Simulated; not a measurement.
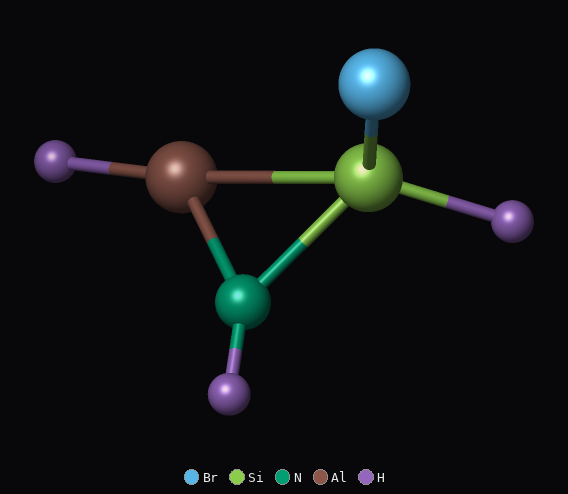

The structure as it stands in the input.

Input:

```yaml
crystal:
  periodic: [false, false, false]
  atoms:
    - {symbol: Br, position_ang: [-1.623406, -2.028094, 1.089614]}
    - {symbol: Si, position_ang: [-0.884139, -0.024976, 0.395719]}
    - {symbol: N, position_ang: [0.848922, 0.140535, 0.312626]}
    - {symbol: Al, position_ang: [0.473409, 0.317985, -1.420623]}
    - {symbol: H, position_ang: [-1.595422, 0.915980, 1.300058]}
    - {symbol: H, position_ang: [1.554815, 0.093745, 1.033217]}
    - {symbol: H, position_ang: [1.287019, 0.516724, -2.756313]}
basis:
  gaussian: {orbitals: "6-31G*"}
hamiltonian: {xc: {name: r2SCAN}, dispersion: d4}
md: {timestep: 1 fs, n_steps: 50, ensemble: nve, temperature: 300, initial_velocities: maxwell_boltzmann, seed: 607}
```

Command:

```sh
dft run in.yaml --threads 2 --pin off --events-out ev --progress --plain --max-ram 4352MiB
```

What the program printed (its end):

```
mean field -86048.98055024 eV, -3162.2417091273 hartree, gradient 1.7e-5 eV, S^2 0.000000; 1 other end points of the search recorded, 0 dependent functions left out
the calculation of the forces begins
reference -86048.98056337 eV, -3162.2417096101 hartree; 36, 36 occupied and 58, 58 virtual orbitals, 1072 factors
md step    50: t =    50.00 fs  T =   143.1 K  F+E_penalty+E_count = -86049.02246604 eV  E_kin = 0.092488 eV  conserved = -86048.92997772 eV  (29 SCF iters, 3 dispersion substeps)
Total energy: -86049.02247918 eV, -3162.2432499875 hartree
Atom 0 at    -1.596605    -2.028211     1.067473 Å, force    -0.125380     0.234281    -0.039507 eV/Å
Atom 1 at    -0.929220     0.077400     0.428473 Å, force     0.137579    -1.496140    -0.635539 eV/Å
Atom 2 at     0.809611     0.089135     0.331316 Å, force     1.180727     0.245899     0.555082 eV/Å
Atom 3 at     0.463711     0.247332    -1.401714 Å, force    -0.344008     0.217933    -0.326831 eV/Å
Atom 4 at    -1.585660     0.889432     1.406324 Å, force    -0.481969     0.847085     0.765535 eV/Å
Atom 5 at     1.563631    -0.002561     1.026196 Å, force    -0.490659    -0.018399    -0.223131 eV/Å
Atom 6 at     1.205847     0.401910    -2.778892 Å, force     0.123709    -0.030658    -0.095610 eV/Å
Dipole moment:     0.503782     0.473553    -0.294145 e Å
```

The calculation finished and met its thresholds.

Timing: the run behind this (7 atoms in its input) needed 99 s on 2 threads of Intel Xeon 6975P-C. The host was shared, and the program was a development build.
